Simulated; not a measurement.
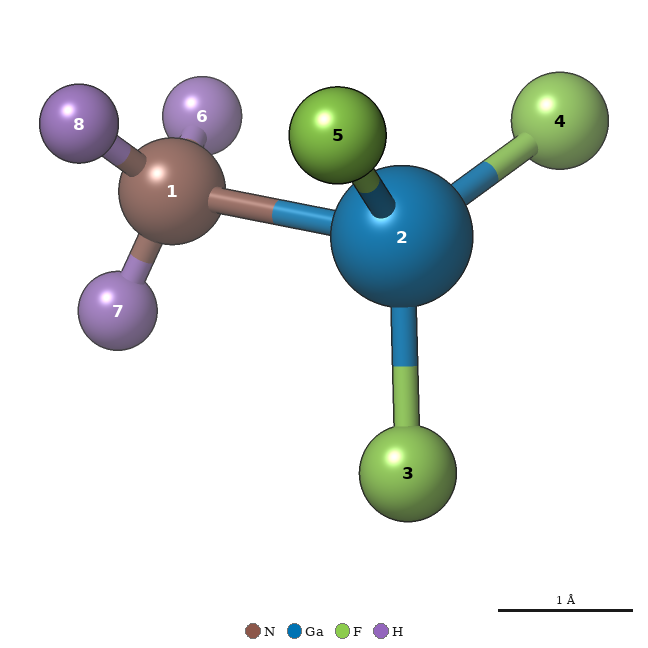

Orthographic view. Depth is shown by fading: the farther an atom, the more it takes the colour of the background. The computed structure is the end point of a PBE-D4/def2-SVP optimisation. No frequency run is at hand to confirm it as a minimum.

Give the geometry as a Z-matrix, atoms in numerical order, with these reference atoms: 2 to 1; 3 to 2, 1; 4 to 2, 3, 1; 5 to 2, 3, 1; 6 to 1, 2, 3; 7 to 1, 6, 2; 8 to 1, 6, 7.

```
N  
Ga   1   2.077
F    2   1.773   1    99.8
F    2   1.773   3   117.2   1  -106.4
F    2   1.773   3   117.2   1   106.4
H    1   1.029   2   110.1   3  -119.9
H    1   1.030   6   108.8   2  -120.8
H    1   1.030   6   108.8   7  -118.3
```

Cost: a run of the calculation behind this (8 atoms in its input) took 14 s of wall time on 4 threads of Arm Neoverse V1. The host was shared, and the program was a development build.
